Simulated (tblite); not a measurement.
Frequency calculation of AlH$_{3}$Cl (charge −1)

AlH$_{3}$Cl, charge −1, SMILES [AlH3-][Cl], computed with GFN2-xTB harmonic vibrations, gas phase (tblite 0.8.0).

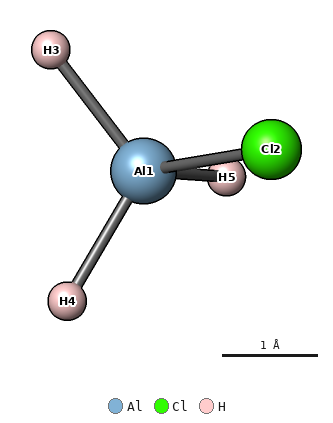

*The input geometry (ball-and-stick view, seen at a tilt; atoms are numbered from 1 in the order of the input). Sticks mark near contacts.*

Bond lengths as drawn: Al–Cl 2.10 Å and Al–H 1.61 Å.

**Input file**
```
{"job": {"kind": "ir", "xc": "GFN2-xTB", "basis": "xTB"}, "charge": -1, "multiplicity": 1}
Al    -0.130783     0.011640    -0.009529
Cl     1.959231    -0.141746     0.037248
H     -0.486847     1.526450    -0.414599
H     -0.667447    -0.353943     1.462314
H     -0.656910    -1.036697    -1.109804
```

The first line tells a small driver script what to run in tblite; the rest is the geometry in Å.

Run on 1 CPU thread, shared host.

Launch command:
```bash
OMP_NUM_THREADS=1 python <driver script> task.json out
```

**What the program printed**
```
mode    cm-1     km/mol
  1     441.5      9.38
  2     481.2     39.98
  3     481.3     40.25
  4     761.8    306.11
  5     762.3    305.43
  6     798.6   1193.90
  7    1457.1    593.75
  8    1459.1    592.90
  9    1531.0    134.34
ZPE 48.891  H(298)-E 61.492  G(298)-E -15.178 kJ/mol  S 257.15 J/(mol K)
```

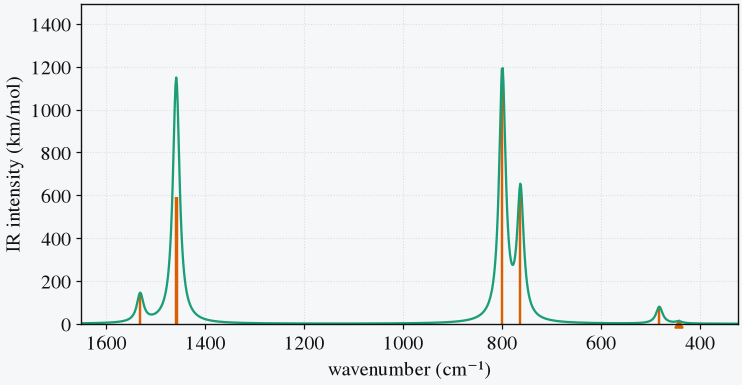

*Harmonic infrared spectrum, unscaled: sticks (degenerate modes added up, dark ones marked on the axis) with a Lorentzian envelope of 16 cm⁻¹ full width, scaled to the tallest stick.*

9 modes from 442 to 1531 cm⁻¹, none imaginary. The strongest line is at 799 cm⁻¹ (1194 km/mol). All modes, in cm⁻¹ (km/mol): 442 (9.4), 481 (40), 481 (40), 762 (306), 762 (305), 799 (1194), 1457 (594), 1459 (593), 1531 (134).

**Summary**

- outcome: converged
- total energy: −203.5050 eV
- zero-point energy: 11.6850 kcal/mol
- peak memory: 0.19 GiB

Cost: the GFN2-xTB harmonic vibrations run behind this (5 atoms in its input) took 0.08 s on one thread of Intel Xeon Platinum 8581C. The machine was shared with other jobs, which can slow a run.
